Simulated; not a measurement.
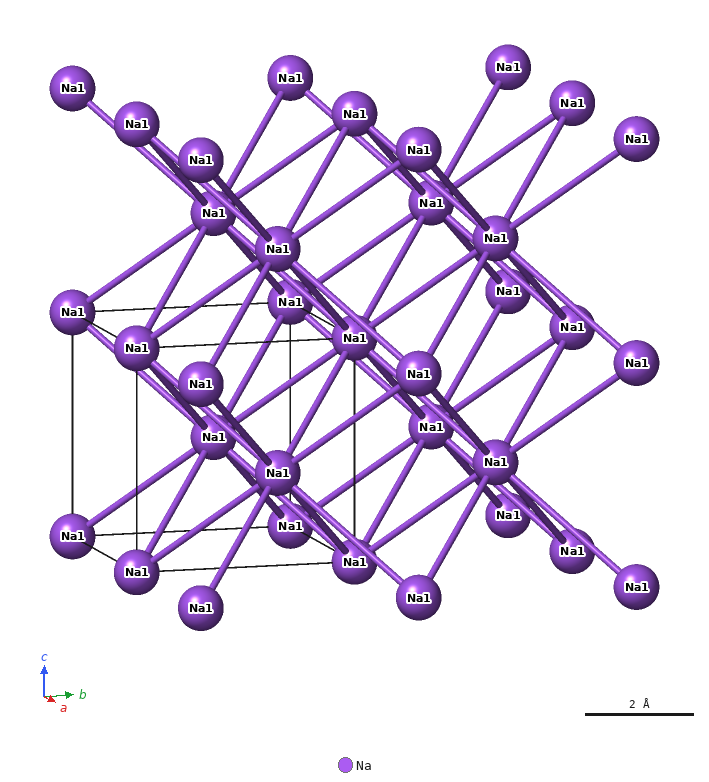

Figure 1. The structure as given in the input (ball-and-stick view of the cell 2 times as large as that of the calculation, set on its symmetry axes, repeated 2 × 2 × 2, seen slightly off an axis; atoms are numbered from 1 in the order of the input). Near neighbours in the crystal (not all of them lie inside the picture): Na has 8 Na at 3.66 Å.

## What a change does: single-point calculation on Na

System: Na (Im-3m, 1 atom in the cell).
Method of run A: DFT PBE, scalar-relativistic, plane waves, PAW, no spin polarisation.

Text and figures count atoms from 1; the logs count them from 0 in places.

## Input, run A
```yaml
crystal:
  lattice:
    - [-2.1121762316, 2.1121762316, 2.1121762316]
    - [2.1121762316, -2.1121762316, 2.1121762316]
    - [2.1121762316, 2.1121762316, -2.1121762316]
  atoms:
    - { symbol: Na, position: [0.0, 0.0, 0.0] }
basis:
  ecutwfc: 600
  ecutrho_ratio: 5
kpoints:
  mp_grid: { grid: [6, 6, 6] }
hamiltonian:
  xc: pbe
scf:
  occupations: { method: gaussian, width: 0.05 }
output:
  forces: true
  stress: true
  eigenvalues: true
```

Hardware: 4 threads of an Arm (aarch64) CPU, shared host.

## Output, shortened to warnings, some set-up lines, iterations and results (run A)
```
Basis set: ecut = 600 eV, 1253 PW (Γ), exchange–correlation on 72×72×72 points (8 copies of the dense FFT grid, shifted against one another)
Symmetry: 48 space group operations
k-points: 16 of 216
Initial density: superposition of atomic densities (neutral atoms: chi_scale 0, normalization atom), corrected by the library's trained network
[...]
SCF iter   1: F=—  HF=-1486.380384 eV  |F-HF|=—  |Δ(HF+E_count)|=         —  Δρ=4.68e-4  dr2=4.21e-5  ethr=1.77e-3  ⟨swp⟩=5.5  Hψ=958  notcnv=0
SCF iter   2: F=—  HF=-1486.380310 eV  |F-HF|=—  |Δ(HF+E_count)|=   7.40e-5  Δρ=2.21e-4  dr2=6.45e-6  ethr=4.67e-7  ⟨swp⟩=2.2  Hψ=355  notcnv=0
SCF iter   3: F=—  HF=-1486.380332 eV  |F-HF|=—  |Δ(HF+E_count)|=   2.19e-5  Δρ=8.06e-5  dr2=1.03e-6  ethr=7.17e-8  ⟨swp⟩=2.0  Hψ=191  notcnv=0
SCF iter   4: F=-1486.380337 eV  HF=-1486.380337 eV  |F-HF|=9.92e-8  |Δ(HF+E_count)|=   5.55e-6  Δρ=2.13e-5  dr2=6.85e-8  ethr=1.15e-8  ⟨swp⟩=2.5  Hψ=208  notcnv=0
SCF iter   5: F=-1486.380337 eV  HF=-1486.380337 eV  |F-HF|=4.58e-9  |Δ(HF+E_count)|=   4.66e-8  Δρ=4.76e-6  dr2=3.18e-9  ethr=7.61e-10  ⟨swp⟩=2.0  Hψ=200  notcnv=0
SCF iter   6: F=-1486.380337 eV  HF=-1486.380337 eV  |F-HF|=1.27e-11  |Δ(HF+E_count)|=   2.58e-9  Δρ=2.78e-7  dr2=1.18e-11  ethr=3.54e-11  ⟨swp⟩=3.0  Hψ=515  notcnv=0
SCF 1 converged in 6 iterations: F = -1486.380337 eV  dr2 = 1.18e-11
SCF converged after 6 iterations
Free energy (F): -1486.380337 eV
Harris-Foulkes:  -1486.380337 eV  (|F-HF|=1.27e-11)
Internal energy: -1486.374145 eV  (E = F + TS)
E sigma→0 (E₀):  -1486.377241 eV
Entropy (-TS):   -0.006192 eV (-6.192 meV/atom)
Fermi energy:    1.703031 eV
--- Per-component energies (eV) ---
  E_band       = -241.814090
  E_kinetic    = 120.175672
  E_local      = -1447.561623  (includes V_loc(G=0)·N_el)
  E_nonlocal   = 115.083617
  E_hartree    = 529.831675
  E_xc         = -38.328457
  E_vxc        = -49.245108  (∫ρ·V_xc dr)
  E_paw        = -263.166978  (= ΣΔE_a)
  E_vpaw       = -39.929923  (= ΣTr[D̂ρ^β])
  E_aug_tail   = 0.000002  (compensation charges beyond the density's cutoff)
  E_ewald      = -502.408053
  E_smearing   = -0.006192  (= −TS)
  E_closure    = -0.000000  (closes the sum)
  Σ components = -1486.380337   (vs F -1486.380337, Δ=0.00e0)
--- Forces (eV/Å), atoms counted from 1 ---
  atom   1  Na     0.00000000    -0.00000000     0.00000000
  max |Σ_I F_I| component: 3.98e-33 eV/Å
--- Stress (GPa, compression-positive) ---
       -0.046406       0.000000       0.000000
        0.000000      -0.046406       0.000000
       -0.000000      -0.000000      -0.046406
  P = ⅓ Tr σ = -0.0464 GPa (-0.464 kbar)
```

The input of run B differs as follows (lines with − go, lines with + come):
```diff
-    - [-2.1121762316, 2.1121762316, 2.1121762316]
-    - [2.1121762316, -2.1121762316, 2.1121762316]
-    - [2.1121762316, 2.1121762316, -2.1121762316]
+    - [-2.115, 2.115, 2.115]
+    - [2.115, -2.115, 2.115]
+    - [2.115, 2.115, -2.115]
```

Predict how the results change.

With the same functional and potentials, run B lies 0.06 meV per atom higher. The volume per atom goes from 37.69 to 37.84 Å³. The cell is scaled evenly with the atoms at fixed fractional positions, so −ΔP/Δ ln V estimates the bulk modulus midway between the two volumes: about 7.3 GPa. The number of SCF iterations is the same.

## Output, shortened to warnings, some set-up lines, iterations and results (run B)
```
Basis set: ecut = 600 eV, 1253 PW (Γ), exchange–correlation on 72×72×72 points (8 copies of the dense FFT grid, shifted against one another)
Symmetry: 48 space group operations
k-points: 16 of 216
Initial density: superposition of atomic densities (neutral atoms: chi_scale 0, normalization atom), corrected by the library's trained network
[...]
SCF iter   1: F=—  HF=-1486.380330 eV  |F-HF|=—  |Δ(HF+E_count)|=         —  Δρ=4.61e-4  dr2=4.12e-5  ethr=1.77e-3  ⟨swp⟩=5.5  Hψ=960  notcnv=0
SCF iter   2: F=—  HF=-1486.380252 eV  |F-HF|=—  |Δ(HF+E_count)|=   7.84e-5  Δρ=2.16e-4  dr2=6.12e-6  ethr=4.58e-7  ⟨swp⟩=2.2  Hψ=355  notcnv=0
SCF iter   3: F=—  HF=-1486.380274 eV  |F-HF|=—  |Δ(HF+E_count)|=   2.24e-5  Δρ=7.84e-5  dr2=9.85e-7  ethr=6.80e-8  ⟨swp⟩=2.0  Hψ=191  notcnv=0
SCF iter   4: F=-1486.380279 eV  HF=-1486.380279 eV  |F-HF|=8.40e-8  |Δ(HF+E_count)|=   5.27e-6  Δρ=1.97e-5  dr2=5.84e-8  ethr=1.09e-8  ⟨swp⟩=2.5  Hψ=208  notcnv=0
SCF iter   5: F=-1486.380279 eV  HF=-1486.380279 eV  |F-HF|=4.03e-9  |Δ(HF+E_count)|=   4.41e-8  Δρ=4.50e-6  dr2=2.84e-9  ethr=6.49e-10  ⟨swp⟩=2.0  Hψ=200  notcnv=0
SCF iter   6: F=-1486.380279 eV  HF=-1486.380279 eV  |F-HF|=8.87e-12  |Δ(HF+E_count)|=   2.12e-9  Δρ=2.34e-7  dr2=8.54e-12  ethr=3.16e-11  ⟨swp⟩=3.0  Hψ=515  notcnv=0
SCF 1 converged in 6 iterations: F = -1486.380279 eV  dr2 = 8.54e-12
SCF converged after 6 iterations
Free energy (F): -1486.380279 eV
Harris-Foulkes:  -1486.380279 eV  (|F-HF|=8.87e-12)
Internal energy: -1486.374088 eV  (E = F + TS)
E sigma→0 (E₀):  -1486.377183 eV
Entropy (-TS):   -0.006192 eV (-6.192 meV/atom)
Fermi energy:    1.686070 eV
--- Per-component energies (eV) ---
  E_band       = -241.986493
  E_kinetic    = 120.166532
  E_local      = -1448.723614  (includes V_loc(G=0)·N_el)
  E_nonlocal   = 115.080830
  E_hartree    = 530.329027
  E_xc         = -38.322379
  E_vxc        = -49.237092  (∫ρ·V_xc dr)
  E_paw        = -263.167205  (= ΣΔE_a)
  E_vpaw       = -39.931148  (= ΣTr[D̂ρ^β])
  E_aug_tail   = 0.000002  (compensation charges beyond the density's cutoff)
  E_ewald      = -501.737280
  E_smearing   = -0.006192  (= −TS)
  E_closure    = -0.000000  (closes the sum)
  Σ components = -1486.380279   (vs F -1486.380279, Δ=0.00e0)
--- Forces (eV/Å), atoms counted from 1 ---
  atom   1  Na     0.00000000     0.00000000     0.00000000
  max |Σ_I F_I| component: 2.88e-32 eV/Å
--- Stress (GPa, compression-positive) ---
       -0.075746       0.000000      -0.000000
       -0.000000      -0.075746       0.000000
        0.000000       0.000000      -0.075746
  P = ⅓ Tr σ = -0.0757 GPa (-0.757 kbar)
```

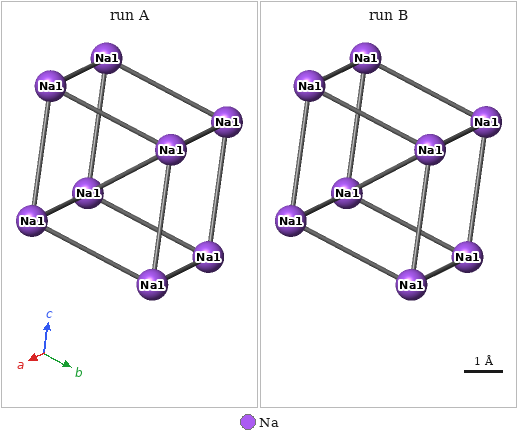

Figure 2. The two input geometries at one scale (ball-and-stick view of the cell of the calculation, seen slightly off an axis). No atom moves by more than 0.005 Å relative to the cell. Cell: a = b = c 3.658 → 3.663 Å (+0.1 %). Volume +0.4 %. Among the contacts that change: Na1–Na1 3.658 → 3.663 Å.

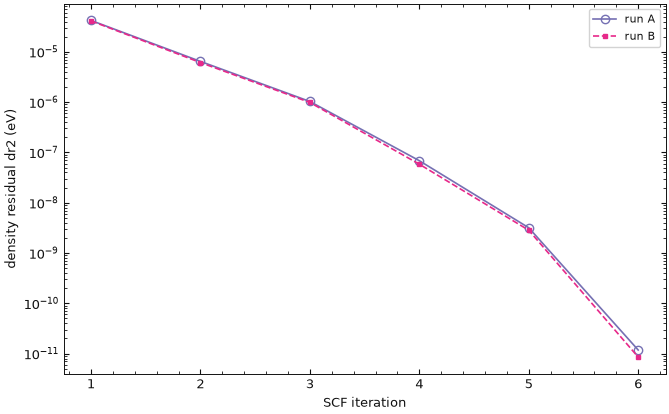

Figure 3. Convergence of the two runs: density residual dr2 against the SCF iteration. Run A takes 6 iterations in all, and run B takes 6.

## The two runs side by side

```tsv
quantity	run A	run B
outcome	converged	converged
free energy per atom (eV)	−1486.3803	−1486.3803
energy per atom, smearing taken to zero (eV)	−1486.3772	−1486.3772
gap on the mesh (eV)	0.00	0.00
pressure (GPa)	−0.05	−0.08
volume per atom (Å³)	37.69	37.84
largest force (eV/Å)	0.000	0.000
SCF iterations	6	6
irreducible k-points	16	16
plane waves at Γ	1253	1253
```

Timing: of two timed runs behind this (PBE single point), the shorter needed 0.33 s of wall time and the longer 0.34 s, on 4 threads (processor not recorded). The program was a development build.
